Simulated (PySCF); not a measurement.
**C6H9NO (SMILES C=CC/C=C/C(N)=O): density, localisation and related maps**

```xyz
17

C    -3.0318    0.9007   -0.2834
C    -2.3323   -0.1022    0.2104
C    -1.2243   -0.8009   -0.5224
C     0.0472   -0.6923    0.2506
C     1.1663   -0.1276   -0.1890
C     2.3695   -0.0589    0.6687
N     3.4234    0.5852    0.1013
O     2.4349   -0.5301    1.7857
H    -2.8536    1.2844   -1.2749
H    -3.8165    1.3792    0.2774
H    -2.5253   -0.4687    1.2097
H    -1.4843   -1.8609   -0.6174
H    -1.1053   -0.3786   -1.5216
H     0.0412   -1.0924    1.2567
H     1.2367    0.2951   -1.1818
H     3.3755    0.9966   -0.8127
H     4.2718    0.6834    0.6328
```

Geometry: GFN2-xTB.

These are results of PySCF, PBE0/pcSseg-1, SCF density, gas phase, non-relativistic, not measurements.

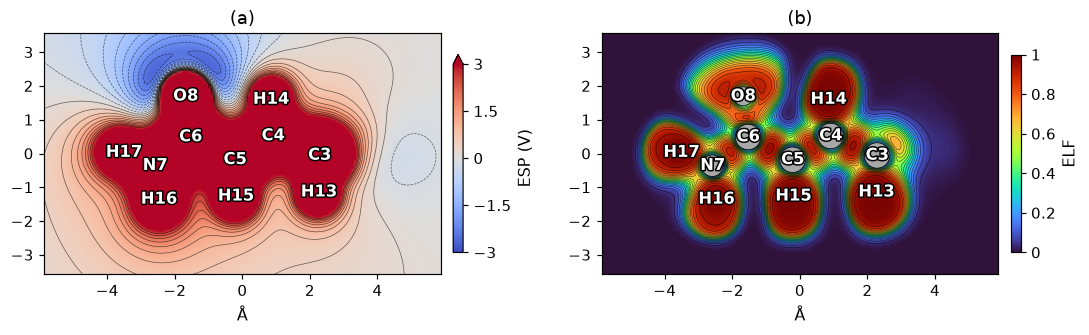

Figure 1. (a) electrostatic potential; (b) electron localisation function on the plane of atoms C5, C6 and O8. Grey discs cover the atomic cores in the ELF map.

**Read the bonding off the picture.**

The plane passes through C, N, O and H nuclei.
C–O (1.21 Å): the ELF peaks at about 0.85 between the atoms (a short, multiple covalent bond).
C–C (1.33 Å): the ELF peaks at about 0.90 between the atoms: a multiple bond.
C–N (1.36 Å): the ELF peaks at about 0.90 between the atoms (a covalent bond).
N–H (1.00 Å): the ELF climbs to about 1 towards the hydrogen, as it does in any bond to H (a covalent bond by its length).
C–C (1.48 Å): the ELF peaks at about 0.95 between the atoms; a covalent bond.
The ELF also peaks beside O8, away from the bonds: lone-pair regions.
In this plane, outside the dense part of the molecule, the potential is most negative (−2.6 V) near O8.

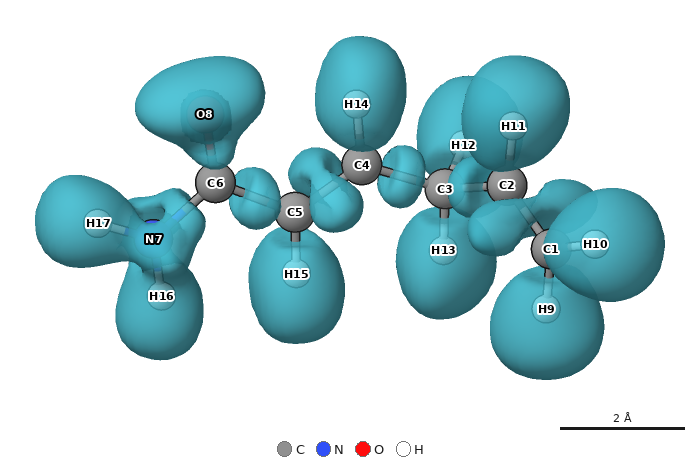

Figure 2. Isosurface of the electron localisation function at 0.75 (cyan), seen across its widest extent. Core shells and regions of very low density are left out.

**What do the ELF domains correspond to?**

The ELF exceeds this value in five regions between bonded C–C atoms (shared pairs), seven regions around hydrogen nuclei, one region on O in which the atom's valence shell and bonds are merged and one joined region spread over several atoms (H, N), in which their bonds and any lone pairs are merged. Profiles from the grid: C–C (1.32 Å): the ELF peaks at about 0.90 between the atoms; a short, multiple covalent bond.

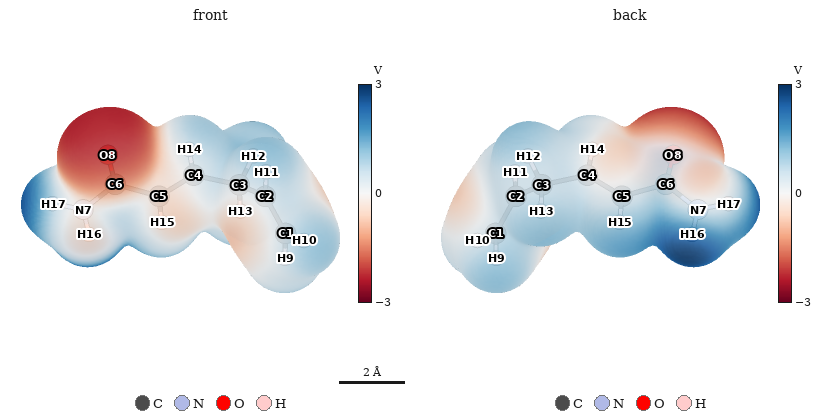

Figure 3. The electrostatic potential painted on the density surface at 0.004 e/bohr³, seen from the front and from behind; the colour scale runs from red (negative) to blue (positive).

**Where is the surface potential most negative and most positive?**

The most negative region (about −2.3 V, or −53 kcal/mol for a unit charge) lies over O8, the most positive (about +2.8 V, or +65 kcal/mol for a unit charge) over H16. O8 is a likely acceptor of a hydrogen bond.

Time and hardware: the PBE0/pcSseg-1 NMR shielding run behind this (17 atoms in its input) took 18 s of wall time on one thread of AMD EPYC 9R45, with a peak memory of 0.82 GiB. The host was shared with other jobs.
